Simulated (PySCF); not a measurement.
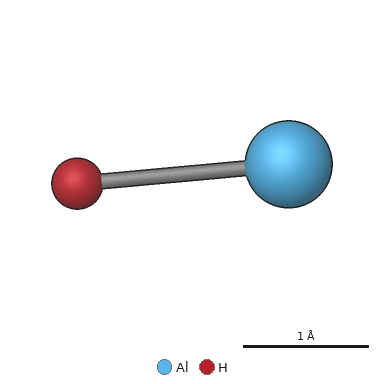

A diatomic species, drawn at its PBE0/aug-cc-pVDZ(-PP) (UKS) bond length. The species has charge −1 and is a spin doublet. Singly occupied orbitals: π↑. Program: PySCF 2.14.0; Al aug-cc-pV(D+d)Z, H aug-cc-pVDZ; non-relativistic.

Give the equilibrium distance, the harmonic wavenumber and the dissociation energy to ground-configuration atoms with PBE0/aug-cc-pVDZ(-PP) (UKS).

The species is AlH⁻.

| level | r_e (Å) | ω_e (cm⁻¹) | D_e (eV) |
| --- | --- | --- | --- |
| PBE0/aug-cc-pVDZ(-PP) (UKS) | 1.702 | 1470 | 2.70 |
